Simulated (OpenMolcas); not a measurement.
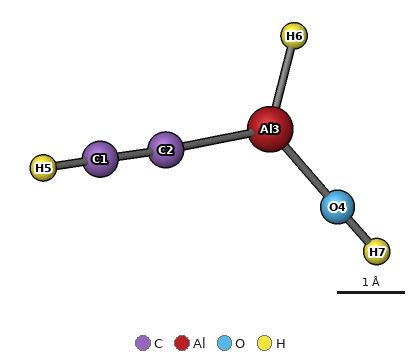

**Figure 1.** The starting structure (ball-and-stick view, seen at a tilt; atoms are numbered from 1 in the order of the input). Sticks mark near contacts. Bond lengths as drawn: Al–C 1.95 Å, Al–H 1.52 Å, Al–O 1.64 Å, C–C 1.21 Å, C–H 1.06 Å and H–O 0.95 Å.

## Run report: C$_{2}$H$_{3}$AlO, molecular dynamics (part 1 of 5)

The run: molecular dynamics of C$_{2}$H$_{3}$AlO, SMILES C#[C][AlH][OH]. Method and program: HF/Ahlrichs_VDZ, RHF (OpenMolcas 26.06).

The geometry comes from this level: GFN2-xTB.

### Input
```
&GATEWAY
Coord
7
angstrom
C       -2.013920      -1.098860      -0.221440
C       -1.012030      -0.450570      -0.017470
Al       0.555700       0.635130       0.371510
O        2.012610       0.465680      -0.361140
H       -2.882260      -1.670310      -0.404150
H        0.482580       1.741930       1.413510
H        2.857310       0.376990      -0.780830
Basis=Ahlrichs_VDZ
Group=NoSym
RICD
>>> EXPORT MOLCAS_MAXITER=10
>>> Do While
&SEWARD
&SCF
Fermi=4
S-GEK
PrOrbitals=1 1
&ALASKA
&DYNAMIX
VelVer
DT=10
Velo=3
Ther=2
Temp=800
>>> EndDo
```

Machine: 1 thread of Intel Xeon (Sapphire Rapids), 192 GiB of memory available, shared host.

Command:
```bash
export MOLCAS_MEM=1860
pymolcas job.input > job.log
```

### Output
```
--- Start Module: gateway ---

                                              &GATEWAY

                       available to each process: 1.9 GB of memory, 1 thread

++    Symmetry information:
      ---------------------

                    Character Table for C1

                             E
                    a        1  x, y, xy, Rz, z, xz, Ry, yz, Rx, I
--

++    Basis set information:
      ----------------------

      Basis set label: C.AHLRICHS_VDZ.........

      Electronic valence basis set:
      ------------------
      Associated Effective Charge   6.000000 au
      Associated Actual Charge      6.000000 au
      Nuclear Model: Point charge

      Shell  nPrim  nBasis  Cartesian Spherical Contaminant
         s       7       3        X
         p       4       2        X

      Basis set label: AL.AHLRICHS_VDZ.........

      Electronic valence basis set:
      ------------------
      Associated Effective Charge  13.000000 au
      Associated Actual Charge     13.000000 au
      Nuclear Model: Point charge

      Shell  nPrim  nBasis  Cartesian Spherical Contaminant
         s      10       4        X
         p       7       3        X

      Basis set label: O.AHLRICHS_VDZ.........

      Electronic valence basis set:
      ------------------
      Associated Effective Charge   8.000000 au
      Associated Actual Charge      8.000000 au
      Nuclear Model: Point charge

      Shell  nPrim  nBasis  Cartesian Spherical Contaminant
         s       7       3        X
         p       4       2        X

      Basis set label: H.AHLRICHS_VDZ.........

      Electronic valence basis set:
      ------------------
      Associated Effective Charge   1.000000 au
      Associated Actual Charge      1.000000 au
      Nuclear Model: Point charge

      Shell  nPrim  nBasis  Cartesian Spherical Contaminant
         s       4       2        X
--

++    Molecular structure info:
      -------------------------

                    ************************************************
                    **** Cartesian Coordinates / bohr, angstrom ****
                    ************************************************

     Center  Label                x              y              z                     x              y              z
        1      C1              -3.805757      -2.076544      -0.418461             -2.013920      -1.098860      -0.221440
        2      C2              -1.912460      -0.851454      -0.033014             -1.012030      -0.450570      -0.017470
        3      AL3              1.050121       1.200222       0.702052              0.555700       0.635130       0.371510
        4      O4               3.803282       0.880008      -0.682456              2.012610       0.465680      -0.361140
        5      H5              -5.446682      -3.156428      -0.763733             -2.882260      -1.670310      -0.404150
        6      H6               0.911944       3.291771       2.671147              0.482580       1.741930       1.413510
        7      H7               5.399533       0.712408      -1.475555              2.857310       0.376990      -0.780830

                    ***************************************
                    *    InterNuclear Distances / bohr    *
                    ***************************************

               1 C1            2 C2            3 AL3           4 O4            5 H5            6 H6
    1 C1       0.000000
    2 C2       2.287792        0.000000
    3 AL3      5.964252        3.677849        0.000000
    4 O4       8.167519        6.007448        3.098273        0.000000
    5 H5       1.994491        4.282241        7.958478       10.092634        0.000000
    6 H6       7.785961        5.697021        2.875935        5.042131        9.685546        0.000000
    7 H7       9.676419        7.615237        4.888489        1.790284       11.537546        6.632247

               7 H7
    7 H7       0.000000

                    *******************************************
                    *    InterNuclear Distances / angstrom    *
                    *******************************************

               1 C1            2 C2            3 AL3           4 O4            5 H5            6 H6
    1 C1       0.000000
    2 C2       1.210647        0.000000
    3 AL3      3.156146        1.946234        0.000000
    4 O4       4.322065        3.179005        1.639535        0.000000
    5 H5       1.055439        2.266064        4.211445        5.340792        0.000000
    6 H6       4.120153        3.014734        1.521879        2.668181        5.125370        0.000000
    7 H7       5.120540        4.029810        2.586877        0.947377        6.105407        3.509634

               7 H7
    7 H7       0.000000

                    **************************************
                    *    Valence Bond Angles / degree    *
                    **************************************
                          Atom centers                 Phi
                      2 C2       1 C1       5 H5       179.49
--

            Nuclear Potential Energy            121.09855653 au

--- Stop Module: gateway /rc=_RC_ALL_IS_WELL_ ---

>>> EXPORT MOLCAS_MAXITER = 10

--- Start Module: seward ---

                                              &SEWARD

                       available to each process: 1.9 GB of memory, 1 thread

               SEWARD will generate:
                  Multipole Moment integrals up to order  2
                  Kinetic Energy integrals
                  Nuclear Attraction integrals (point charge)
                  One-Electron Hamiltonian integrals
                  Velocity integrals
                  Orbital angular momentum around (  0.3060   0.1740   0.0435 )
                  Velocity quadrupole around (  0.3060   0.1740   0.0435 )
                  RI decomposed two-electron repulsion integrals stored Cholesky style
                   - acCD auxiliary basis
                   - CD Threshold:   1.00E-04

                   Integrals are discarded if absolute value <: 1.00E-14
                   Integral cutoff threshold is set to       <: 1.00E-16

            Nuclear Potential Energy            121.09855653 au

      Basis set specifications :
      Symmetry species         a
      Basis functions           46

--- Stop Module: seward /rc=_RC_ALL_IS_WELL_ ---

--- Start Module: scf ---

                                                &SCF

                       available to each process: 1.9 GB of memory, 1 thread

++    Input section:
      --------------

      Header of the integral files:

      Cartesian coordinates in angstrom:
      -----------------------------------------------------
      No.  Label        X            Y            Z
      -----------------------------------------------------
       1   C1        -2.01392000  -1.09886000  -0.22144000
       2   C2        -1.01203000  -0.45057000  -0.01747000
       3   AL3        0.55570000   0.63513000   0.37151000
       4   O4         2.01261000   0.46568000  -0.36114000
       5   H5        -2.88226000  -1.67031000  -0.40415000
       6   H6         0.48258000   1.74193000   1.41351000
       7   H7         2.85731000   0.37699000  -0.78083000
      -----------------------------------------------------
      Nuclear repulsion energy =  121.09855653
--

++    Orbital specifications:
      -----------------------

      Symmetry species               1
                                     a
      Frozen orbitals                0
      Aufbau                        18
      Start temperature = 1.000
      End temperature   = 0.060
      Temperature Factor= 0.730
      Deleted orbitals               0
      Total number of orbitals      46
      Number of basis functions     46
--

      Molecular charge                           0.000

++    Optimization specifications:
      ----------------------------

      SCF Algorithm: LK-RI/DF
      LK screening threshold:                     4.50E-02
      Local-Exchange (LK) algorithm.
       - the density matrix is decomposed
      The actual AO density is used
      Number of density matrices in core                 5
      Maximum number of NDDO SCF iterations            400
      Maximum number of HF SCF iterations              400
      Threshold for SCF energy change             1.00E-09
      Threshold for density matrix                1.00E-04
      Threshold for Fock matrix                   1.50E-04
      Threshold for linear dependence             1.00E-09
      Threshold at which DIIS is turned on        1.50E-01
      Maximum depth in the DIIS procedure                5
      Maximum depth in the BFGS Hessian update          30
      Threshold at which QNR/C2DIIS is turned on  7.50E-02
      Threshold for Norm(delta) (QNR/C2DIIS)      1.00E-03
      RVO optimization with a subspace GEK surrogate model
      Subspace expansion method:                 DIIS
      All orbitals punched on: SCFORB
--

      Detected guessorb starting orbitals

++ Convergence information
                                   SCF        iterations: Energy and convergence statistics

Iter     Tot. SCF        One-elec.       Two-elec.     Energy      Max Dij or  Max Fij      DNorm      TNorm      AccCon     Time
         Energy          Energy          Energy        Change      Delta Norm                                                in Sec.
   1  -384.585626865  -768.477148974   262.792965583   0.00E+00    1.36E-01*   5.34E-01*    2.48E+01   1.00E+02   None         0.
   2  -382.350827877  -765.338273720   261.888889317   2.23E+00*   1.27E-01*   1.52E-02*    2.12E+02   9.97E+01   EDIIS        0.
   3  -384.287704450  -771.491823388   266.105562411  -1.94E+00*   6.45E-02*   2.54E-01*    1.37E+02   1.00E+02   EDIIS        0.
   4  -387.572691180  -771.477961689   262.806713983  -3.28E+00*   2.06E-01*   3.68E-01*    9.78E+01   1.00E+02   EDIIS        0.
   5  -387.982640091  -780.466101903   271.384905286  -4.10E-01*   2.33E-01*   3.61E-01*    3.60E+01   1.01E+02   EDIIS        0.
   6  -388.707872068  -775.108412061   265.301983467  -7.25E-01*   8.55E-02*   2.03E-01*    3.71E+01   1.00E+02   EDIIS        0.
   7  -392.287216326  -783.132053913   269.746281060  -3.58E+00*   2.39E-01*   2.37E-01*    1.18E+01   1.01E+02   EDIIS        0.
   8  -391.385041097  -778.208312647   265.724715024   9.02E-01*   3.25E-02*   1.86E-01*    1.23E+01   1.01E+02   EDIIS        0.
   9  -393.711867643  -785.350160181   270.539736012  -2.33E+00*   6.61E-02*   4.88E-02*    7.87E+00   1.01E+02   EDIIS        0.
  10  -393.922107733  -784.053800354   269.033136095  -2.10E-01*   4.33E-02*   4.55E-02*    7.81E+00   1.01E+02   EDIIS        0.
  11  -393.978390029  -785.117365393   270.040418838  -5.63E-02*   3.10E-02*   2.73E-02*    7.82E+00   1.01E+02   EDIIS        0.
  12  -393.988040160  -784.438714100   269.352117414  -9.65E-03*   2.15E-02*   2.32E-02*    7.82E+00   1.01E+02   EDIIS        0.

       Fermi aufbau procedure completed!
      nOcc=   18

  13  -393.989664667  -784.903380217   269.815159024  -1.62E-03*   1.36E-03*   7.67E-03*    7.82E+00   1.01E+02   c2DIIS       0.
  14  -393.990234227  -784.715639494   269.626848741  -5.70E-04*   1.21E-03*   5.67E-04*    7.82E+00   1.01E+02   c2DIIS H     0.
  15  -393.990236716  -784.717350512   269.628557270  -2.49E-06*   2.44E-03*   2.54E-04*    7.82E+00   1.01E+02   RVO  3 H     0.
  16  -393.990237148  -784.715855582   269.627061908  -4.32E-07*   9.43E-04    2.44E-04*    7.82E+00   1.01E+02   RVO  3 H     0.
  17  -393.990238289  -784.717054433   269.628259617  -1.14E-06*   4.08E-04    3.55E-05     7.82E+00   1.01E+02   RVO  3 H     0.
  18  -393.990238361  -784.716219581   269.627424693  -7.20E-08*   4.08E-05    3.97E-05     7.82E+00   1.01E+02   RVO  2 H     0.
  19  -393.990238367  -784.716811713   269.628016820  -5.46E-09*   5.13E-06    1.66E-06     7.82E+00   1.01E+02   RVO  3 H     0.
  20  -393.990238367  -784.716802404   269.628007511  -3.63E-11    1.35E-06    6.07E-07     7.82E+00   1.01E+02   RVO  3 H     0.

       Convergence after  20 Macro Iterations
--

 *****************************************************************************************************************************
 *                                             SCF/KS-DFT Program, Final results                                             *
 *                                                       Final Results                                                       *
 *****************************************************************************************************************************

::    Total SCF energy                               -393.9902383668
      One-electron energy                            -784.7168024040
      Two-electron energy                             269.6280075109
      Nuclear repulsion energy                        121.0985565263
      Kinetic energy (interpolated)                   393.5714964266
      Virial theorem                                    1.0010639539
      Total spin, S(S+1)                                0.0000000000
      Total spin, S                                     0.0000000000
      Max non-diagonal density matrix element           0.0000013530
      Max non-diagonal Fock matrix element              0.0000002805

      All orbitals with orbital energies smaller than  E(LUMO)+0.5 are printed

++    Molecular orbitals:
      -------------------

      Title: SCF orbitals

      Molecular orbitals for symmetry species 1: a

          Orbital            1         2         3         4         5         6         7         8         9        10
          Energy          -58.4884  -20.5236  -11.2458  -11.2223   -4.9221   -3.2406   -3.2404   -3.2386   -1.2826   -1.0116
          Occ. No.          2.0000    2.0000    2.0000    2.0000    2.0000    2.0000    2.0000    2.0000    2.0000    2.0000

          Orbital           11        12        13        14        15        16        17        18        19        20
          Energy           -0.7356   -0.7209   -0.5810   -0.5215   -0.5050   -0.4467   -0.4036   -0.4002    0.0724    0.1277
          Occ. No.          2.0000    2.0000    2.0000    2.0000    2.0000    2.0000    2.0000    2.0000    0.0000    0.0000

          Orbital           21        22        23        24        25        26        27        28        29        30
          Energy            0.1520    0.2108    0.2136    0.2225    0.2381    0.2750    0.3028    0.4298    0.4766    0.4883
          Occ. No.          0.0000    0.0000    0.0000    0.0000    0.0000    0.0000    0.0000    0.0000    0.0000    0.0000

--

++    Molecular charges:
      ------------------

      Mulliken charges per centre and basis function type
      ---------------------------------------------------

                C1      C2      AL3     O4      H5      H6      H7
      1s       1.9911  1.9908  1.9995  1.9909  0.7332  0.7606  0.6187
      2s       0.9230  0.9002  1.9912  1.0097  0.0000  0.0000  0.0000
      2px      0.7591  0.7382  1.9817  0.8804  0.0000  0.0000  0.0000
      2pz      0.5723  0.5613  1.9797  0.9968  0.0000  0.0000  0.0000
      2py      0.6437  0.6341  1.9801  1.0372  0.0000  0.0000  0.0000
      3s       0.0000  0.0000  0.6154  0.0000  0.0000  0.0000  0.0000
      3px      0.0000  0.0000  0.2008  0.0000  0.0000  0.0000  0.0000
      3pz      0.0000  0.0000  0.1988  0.0000  0.0000  0.0000  0.0000
      3py      0.0000  0.0000  0.2370  0.0000  0.0000  0.0000  0.0000
      *s       0.6746 -0.0340  0.0035  0.7854  0.1136  0.5492  0.0036
      *px      0.3112  0.4703  0.0194  0.6431  0.0000  0.0000  0.0000
      *pz      0.4013  0.4471  0.0949  0.8165  0.0000  0.0000  0.0000
      *py      0.3589  0.4551  0.0935  0.8672  0.0000  0.0000  0.0000
      Total    6.6351  6.1631 11.3955  9.0273  0.8468  1.3099  0.6223

      N-E     -0.6351 -0.1631  1.6045 -1.0273  0.1532 -0.3099  0.3777

      Total electronic charge=   36.000000

      Total            charge=   -0.000000
--

++    Molecular properties:
      ---------------------

      Charge (e):
                      =   -0.0000
      Dipole Moment (debye):
      Origin of the operator (angstrom)=    0.1619    0.0921    0.0230
                   X=  4.8059E-01               Y= -5.2933E-01               Z= -6.5138E-01           Total=  9.6719E-01
      Quadrupole Moment (debye*angstrom):
      Origin of the operator (angstrom)=    0.1619    0.0921    0.0230
                  XX= -2.4002E+01              XY=  1.6118E+00              XZ= -2.5739E-01              YY= -3.0600E+01
                  YZ= -2.6932E+00              ZZ= -3.0701E+01
      In traceless form (debye*angstrom)
                  XX=  6.6483E+00              XY=  2.4177E+00              XZ= -3.8609E-01              YY= -3.2483E+00
                  YZ= -4.0398E+00              ZZ= -3.3999E+00
--

--- Stop Module: scf /rc=_RC_ALL_IS_WELL_ ---

--- Start Module: alaska ---

                                              &ALASKA

                       available to each process: 1.9 GB of memory, 1 thread

                     Threshold for contributions to the gradient: 1.000E-07
```

Timing: the OpenMolcas run behind this (7 atoms in its input) took 18 s (wall time) on one thread of Intel Xeon Platinum 8488C (Sapphire Rapids). The machine was shared with other jobs, which can slow a run.
